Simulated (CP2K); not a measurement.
# CF2 (SMILES F[C]F) at BLYP-D3(BJ)/DZVP-MOLOPT-SR-GTH (core potential)

What is the vertical singlet–triplet gap of CF2 at BLYP-D3(BJ)/DZVP-MOLOPT-SR-GTH (core potential)? 

The calculation is run with CP2K 2026.2.

2 further runs of the same task are left out: 2 set aside as unsound or not needed.

**1. The structure to begin with**

CF2: 3 atoms, total charge 0, spin state singlet. SMILES: `F[C]F`. The coordinates come from a PBE0-D4/def2-TZVP relaxation.

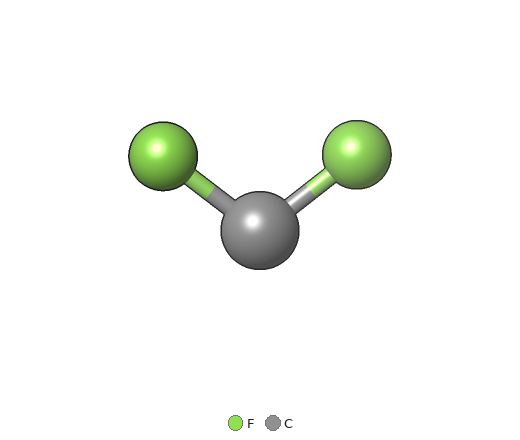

The structure, seen from a chosen angle (fluorine green, carbon grey).

**2. A single-point energy at BLYP-D3(BJ)/DZVP-MOLOPT-SR-GTH (core potential)**

molecule.inp

```
&GLOBAL
    PROJECT_NAME molecule
    RUN_TYPE ENERGY
    PRINT_LEVEL MEDIUM
&END GLOBAL

&FORCE_EVAL
    METHOD QUICKSTEP
    &DFT
        BASIS_SET_FILE_NAME BASIS_MOLOPT
        POTENTIAL_FILE_NAME GTH_POTENTIALS
        &QS
            METHOD GPW
            EPS_DEFAULT 1.0E-10
        &END QS
        # real-space grids
        &MGRID
            CUTOFF 400
            REL_CUTOFF 50
            NGRIDS 4
        &END MGRID
        # isolated system
        &POISSON
            PERIODIC NONE
            POISSON_SOLVER MULTIPOLE
        &END POISSON
        # self-consistent field
        &SCF
            SCF_GUESS ATOMIC
            EPS_SCF 1.0E-06
            MAX_SCF 40
            &OT
                MINIMIZER DIIS
                PRECONDITIONER FULL_ALL
            &END OT
            &OUTER_SCF
                EPS_SCF 1.0E-06
                MAX_SCF 5
            &END OUTER_SCF
        &END SCF
        &XC
            &XC_FUNCTIONAL BLYP
            &END XC_FUNCTIONAL
            &VDW_POTENTIAL
                POTENTIAL_TYPE PAIR_POTENTIAL
                &PAIR_POTENTIAL
                    TYPE DFTD3(BJ)
                    PARAMETER_FILE_NAME dftd3.dat
                    REFERENCE_FUNCTIONAL BLYP
                    R_CUTOFF 15
                &END PAIR_POTENTIAL
            &END VDW_POTENTIAL
        &END XC
        # extra output
        &PRINT
            &MOMENTS
                PERIODIC F
                REFERENCE COM
                MAX_MOMENT 1
            &END MOMENTS
            &MO_CUBES
                NLUMO 5
                NHOMO -1
                WRITE_CUBE F
            &END MO_CUBES
            &HIRSHFELD OFF
            &END HIRSHFELD
        &END PRINT
    &END DFT
    &SUBSYS
        # vacuum box
        &CELL
            ABC 8.1 8.6 7.7
            PERIODIC NONE
        &END CELL
        &COORD
            SCALED T
            F    0.55857531   0.59443605   0.54794481
            C    0.56672716   0.44444419   0.53412013
            F    0.43327284   0.40556395   0.45205519
        &END COORD
        &KIND F
            BASIS_SET DZVP-MOLOPT-SR-GTH-q7
            POTENTIAL GTH-BLYP-q7
        &END KIND
        &KIND C
            BASIS_SET DZVP-MOLOPT-SR-GTH-q4
            POTENTIAL GTH-BLYP-q4
        &END KIND
    &END SUBSYS
&END FORCE_EVAL
```

Started as:

```console
$ OMP_NUM_THREADS=1 cp2k.psmp -i molecule.inp > molecule.out 2>&1
```

The log of the run, shortened:

```text
CP2K| version string:                                       CP2K version 2026.2
[...]
 GLOBAL| Method name                                                        CP2K
[...]
 GLOBAL| Run type                                                         ENERGY
[...]
 DFT| Spin restricted Kohn-Sham (RKS) calculation                            RKS
 DFT| Multiplicity                                                             1
[...]
 DFT| Charge                                                                   0
[...]
 FUNCTIONAL| BECKE88:
 FUNCTIONAL| LYP:
[...]
 QS| Method:                                                                 GPW
[...]
 QS| Density cutoff [a.u.]:                                                200.0
[...]
 QS| Relative density cutoff [a.u.]:                                        25.0
[...]
                             - Atoms:                                          3
[...]
                             - Spherical basis functions:                     39
[...]
 Number of electrons:                                                         18
[...]
     1 OT DIIS     0.15E+00    0.3     0.26755541       -52.2890236923 -5.23E+01
[...]
    30 OT DIIS     0.15E+00    0.4     0.00000042       -54.0440921990 -1.42E-11
  *** SCF run converged in    30 steps ***
[...]
  Overlap energy of the core charge distribution:               0.00000002107687
  Self energy of the core charge distribution:               -142.63115878564744
  Core Hamiltonian energy:                                     40.34016504946170
  Hartree energy:                                              59.19107371366329
  Exchange-correlation energy:                                -10.94272076153437
  Dispersion energy:                                           -0.00145143602365
  Total energy:                                               -54.04409219900359
[...]
                     Mulliken Population Analysis
 #  Atom  Element  Kind  Atomic population                           Net charge
       1     F        1          7.170332                             -0.170332
       2     C        2          3.659840                              0.340160
       3     F        1          7.169829                             -0.169829
 # Total charge                             18.000000                  0.000000
[...]
  Dipole moment [Debye]
    X= -0.4658534E+00 Y=  0.3845062E+00 Z= -0.2165128E+00  Total=      0.6416714
[...]
 HOMO - LUMO gap [eV] :    3.422092
 ENERGY| Total FORCE_EVAL ( QS ) energy [hartree]            -54.044092199003586
[...]
```

It took 12 s on 1 thread of Arm Neoverse V2, shared host; peak memory 0.51 GiB.

**3. The triplet**

qs.inp

```
&global
  project_name qs
  run_type ENERGY
  print_level MEDIUM
&end global

&force_eval
  method QS
  &dft
    basis_set_file_name BASIS_MOLOPT
    potential_file_name GTH_POTENTIALS
    multiplicity 3
    uks T
    ! Quickstep
    &qs
      method GPW
      eps_default 1.0E-10
    &end qs
    &mgrid
      cutoff 400
      rel_cutoff 50
      ngrids 4
    &end mgrid
    &poisson
      periodic NONE
      poisson_solver MULTIPOLE
    &end poisson
    ! self-consistent field
    &scf
      scf_guess ATOMIC
      eps_scf 1.0E-05
      max_scf 40
      &ot
        minimizer DIIS
        preconditioner FULL_ALL
      &end ot
      &outer_scf
        eps_scf 1.0E-05
        max_scf 2
      &end outer_scf
    &end scf
    &xc
      &xc_functional BLYP
      &end xc_functional
      &vdw_potential
        potential_type PAIR_POTENTIAL
        &pair_potential
          type DFTD3(BJ)
          parameter_file_name dftd3.dat
          reference_functional BLYP
          r_cutoff 15
        &end pair_potential
      &end vdw_potential
    &end xc
    ! extra output
    &print
      &moments
        periodic F
        reference COM
        max_moment 1
      &end moments
      &mo_cubes
        nlumo 2
        nhomo -1
        write_cube F
      &end mo_cubes
      &hirshfeld OFF
      &end hirshfeld
    &end print
  &end dft
  &subsys
    &cell
      abc 8.1 8.6 7.7
      periodic NONE
    &end cell
    &coord
      UNIT bohr
      F      0.5977393     1.8356989     0.5321469
      C      0.7225179    -0.6019156     0.3309855
      F     -1.3202383    -1.2337833    -0.8631324
    &end coord
    &topology
      &center_coordinates
      &end center_coordinates
    &end topology
    &kind F
      basis_set DZVP-MOLOPT-SR-GTH-q7
      potential GTH-BLYP-q7
    &end kind
    &kind C
      basis_set DZVP-MOLOPT-SR-GTH-q4
      potential GTH-BLYP-q4
    &end kind
  &end subsys
&end force_eval
```

Started as:

```console
$ OMP_NUM_THREADS=1 cp2k.psmp qs.inp > qs.out
```

The log of the run, shortened:

```text
CP2K| version string:                                       CP2K version 2026.2
[...]
 GLOBAL| Method name                                                        CP2K
[...]
 GLOBAL| Run type                                                         ENERGY
[...]
 DFT| Spin unrestricted (spin-polarized) Kohn-Sham calculation               UKS
 DFT| Multiplicity                                                             3
[...]
 DFT| Charge                                                                   0
[...]
 FUNCTIONAL| BECKE88:
 FUNCTIONAL| LYP:
[...]
 QS| Method:                                                                 GPW
[...]
 QS| Density cutoff [a.u.]:                                                200.0
[...]
 QS| Relative density cutoff [a.u.]:                                        25.0
[...]
                             - Atoms:                                          3
[...]
                             - Spherical basis functions:                     39
[...]
 Number of electrons:                                                         10
[...]
     1 OT DIIS     0.15E+00    0.7     0.14982389       -51.6951904878 -5.17E+01
[...]
    23 OT DIIS     0.15E+00    0.7     0.00000828       -53.9672662700 -2.34E-08
  *** SCF run converged in    23 steps ***
[...]
  Overlap energy of the core charge distribution:               0.00000002107687
  Self energy of the core charge distribution:               -142.63115878564744
  Core Hamiltonian energy:                                     40.63204530279589
  Hartree energy:                                              59.04386386621351
  Exchange-correlation energy:                                -11.01056523838268
  Dispersion energy:                                           -0.00145143602517
  Total energy:                                               -53.96726626996904
[...]
                     Mulliken Population Analysis
 #  Atom  Element  Kind  Atomic population (alpha,beta) Net charge  Spin moment
       1     F        1         3.657497     3.497230    -0.154727     0.160267
       2     C        2         2.685190     1.006101     0.308709     1.679088
       3     F        1         3.657313     3.496668    -0.153982     0.160645
 # Total charge and spin       10.000000     8.000000     0.000000     2.000000
[...]
 HOMO - LUMO gap [eV] :    5.101607
 ENERGY| Total FORCE_EVAL ( QS ) energy [hartree]            -53.967266269969045
[...]
```

Run time: 18 s. Hardware: 1 thread of Arm Neoverse V2, shared host; peak memory 0.64 GiB.

**4. What came out**

Level: BLYP-D3(BJ)/DZVP-MOLOPT-SR-GTH (core potential).

```
                                        quantity         value
                           singlet: total energy  -54.04409 Eh
                          singlet: dipole moment        0.64 D
                            singlet: HOMO energy      -6.22 eV
                            singlet: LUMO energy      -2.79 eV
                          singlet: HOMO–LUMO gap       3.42 eV
                      singlet: dispersion energy  -3.81 kJ/mol
                           triplet: total energy  -53.96727 Eh
                          triplet: dipole moment        0.66 D
     triplet: HOMO energy (highest over α and β)      -4.18 eV
                      triplet: dispersion energy  -3.81 kJ/mol
                                   triplet: ⟨S²⟩         2.003
vertical energy of the triplet above the singlet      2.091 eV
```

What this shows: At this shape the triplet lies 2.09 eV (48 kcal/mol) above the singlet.
